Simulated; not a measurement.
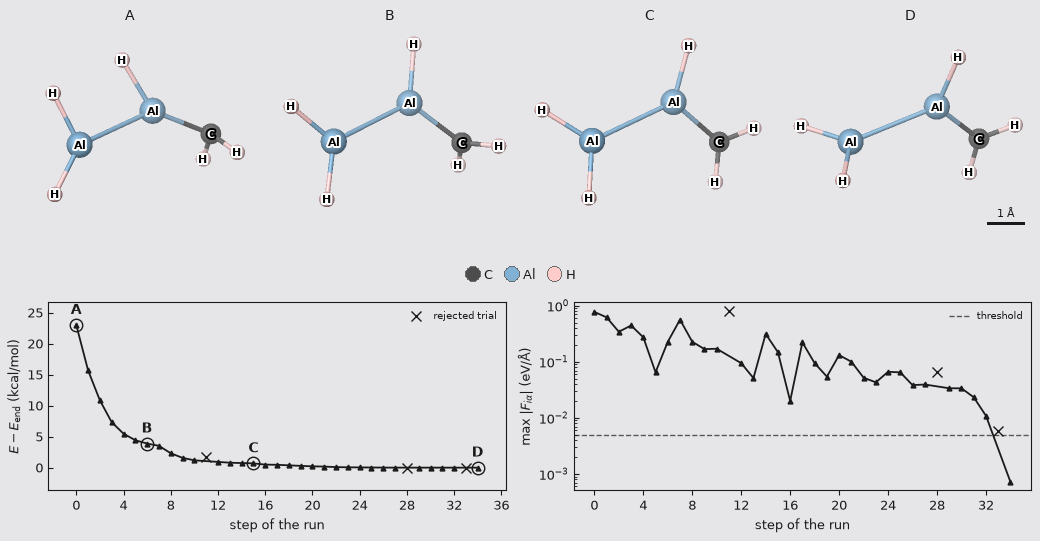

Frames of a relaxation of CH$_{5}$Al$_{2}$ (multiplicity 2), marked on the history of the run. Style: ball-and-stick. Shown at a tilt.

Computed with UKS PBE0-D4/def2-TZVP.

Input file:
```yaml
crystal:
  periodic: [false, false, false]
  atoms:
    - {symbol: C, position_ang: [-1.282750, 1.461790, -1.138300]}
    - {symbol: Al, position_ang: [-0.426590, 0.500230, 0.269950]}
    - {symbol: Al, position_ang: [1.210190, -1.393130, 0.575170]}
    - {symbol: H, position_ang: [-0.588650, 2.008730, -1.793260]}
    - {symbol: H, position_ang: [-1.920460, 0.835460, -1.779540]}
    - {symbol: H, position_ang: [-0.328310, 0.421430, 1.902420]}
    - {symbol: H, position_ang: [2.112590, -2.455710, -0.204470]}
    - {symbol: H, position_ang: [1.223990, -1.378810, 2.168040]}
basis:
  gaussian: {orbitals: def2-TZVP}
magnetization: {spin_polarized: true, initial_magnetization: 1}
hamiltonian: {xc: pbe0, dispersion: d4}
relax: {f_tol: 0.005, max_steps: 200}
```

Run as
```bash
dft run in.yaml --threads 2 --pin off --events-out ev --progress --plain --max-ram 4352MiB
```

Question: What happens along the run?

Answer: The largest moves after the best rigid fit, 1.73 Å, are those of H6 and H8. Largest moves by element: H 1.73 Å, Al 0.52 Å, C 0.36 Å. Among the contacts that change: Al2–Al3 2.521 → 2.591 Å, Al2–H6 1.637 → 1.597 Å, C1–Al2 1.908 → 1.934 Å, C1–H4 1.100 → 1.090 Å. Among the angles between lasting bonds that change: Al3–Al2–H6 78.7° → 122.4°, C1–Al2–H6 141.9° → 115.9°, Al2–Al3–H8 96.9° → 122.3°. Among other motions, groups turn about Al2–Al3 by about 90°. The energy falls by 23.0 kcal/mol in 31 accepted moves (34 points after the start). The largest force component goes from 0.78 to 0.00072 eV/Å. The line search rejected the trial steps at points 11, 28, 33 of the run, counted from 0. The run took 2 min on 2 threads of Arm Neoverse V2 (shared host). From step 0 to 6: H6 moves most (1.05 Å), energy −19.1 kcal/mol. From step 6 to 15: H4 moves most (1.08 Å), energy −3.19 kcal/mol. From step 15 to 34: H atoms move most (1.04 Å), energy −0.69 kcal/mol.

```json
{"step": "0", "E − E(0), kcal/mol": "0.00", "largest force component, eV/Å": "0.7758", "note": ""}
{"step": "1", "E − E(0), kcal/mol": "-7.31", "largest force component, eV/Å": "0.6204", "note": ""}
{"step": "2", "E − E(0), kcal/mol": "-12.15", "largest force component, eV/Å": "0.3430", "note": ""}
{"step": "3", "E − E(0), kcal/mol": "-15.68", "largest force component, eV/Å": "0.4444", "note": ""}
{"step": "4", "E − E(0), kcal/mol": "-17.53", "largest force component, eV/Å": "0.2734", "note": ""}
{"step": "5", "E − E(0), kcal/mol": "-18.58", "largest force component, eV/Å": "0.0650", "note": ""}
{"step": "6", "E − E(0), kcal/mol": "-19.12", "largest force component, eV/Å": "0.2273", "note": ""}
{"step": "7", "E − E(0), kcal/mol": "-19.49", "largest force component, eV/Å": "0.5637", "note": ""}
{"step": "8", "E − E(0), kcal/mol": "-20.69", "largest force component, eV/Å": "0.2279", "note": ""}
{"step": "9", "E − E(0), kcal/mol": "-21.43", "largest force component, eV/Å": "0.1685", "note": ""}
{"step": "10", "E − E(0), kcal/mol": "-21.83", "largest force component, eV/Å": "0.1709", "note": ""}
{"step": "11", "E − E(0), kcal/mol": "-21.25", "largest force component, eV/Å": "0.8123", "note": "rejected"}
{"step": "13", "E − E(0), kcal/mol": "-22.21", "largest force component, eV/Å": "0.0513", "note": ""}
{"step": "14", "E − E(0), kcal/mol": "-22.27", "largest force component, eV/Å": "0.3145", "note": ""}
{"step": "15", "E − E(0), kcal/mol": "-22.32", "largest force component, eV/Å": "0.1483", "note": ""}
{"step": "16", "E − E(0), kcal/mol": "-22.52", "largest force component, eV/Å": "0.0201", "note": ""}
{"step": "18", "E − E(0), kcal/mol": "-22.63", "largest force component, eV/Å": "0.0946", "note": ""}
{"step": "19", "E − E(0), kcal/mol": "-22.72", "largest force component, eV/Å": "0.0545", "note": ""}
{"step": "20", "E − E(0), kcal/mol": "-22.80", "largest force component, eV/Å": "0.1317", "note": ""}
{"step": "21", "E − E(0), kcal/mol": "-22.83", "largest force component, eV/Å": "0.1004", "note": ""}
{"step": "23", "E − E(0), kcal/mol": "-22.95", "largest force component, eV/Å": "0.0430", "note": ""}
{"step": "24", "E − E(0), kcal/mol": "-22.97", "largest force component, eV/Å": "0.0664", "note": ""}
{"step": "25", "E − E(0), kcal/mol": "-22.98", "largest force component, eV/Å": "0.0648", "note": ""}
{"step": "26", "E − E(0), kcal/mol": "-23.00", "largest force component, eV/Å": "0.0384", "note": ""}
{"step": "28", "E − E(0), kcal/mol": "-23.00", "largest force component, eV/Å": "0.0660", "note": "rejected"}
{"step": "29", "E − E(0), kcal/mol": "-23.01", "largest force component, eV/Å": "0.0338", "note": ""}
{"step": "30", "E − E(0), kcal/mol": "-23.01", "largest force component, eV/Å": "0.0337", "note": ""}
{"step": "31", "E − E(0), kcal/mol": "-23.01", "largest force component, eV/Å": "0.0234", "note": ""}
{"step": "33", "E − E(0), kcal/mol": "-23.01", "largest force component, eV/Å": "0.0058", "note": "rejected"}
{"step": "34", "E − E(0), kcal/mol": "-23.01", "largest force component, eV/Å": "0.0007", "note": ""}
```
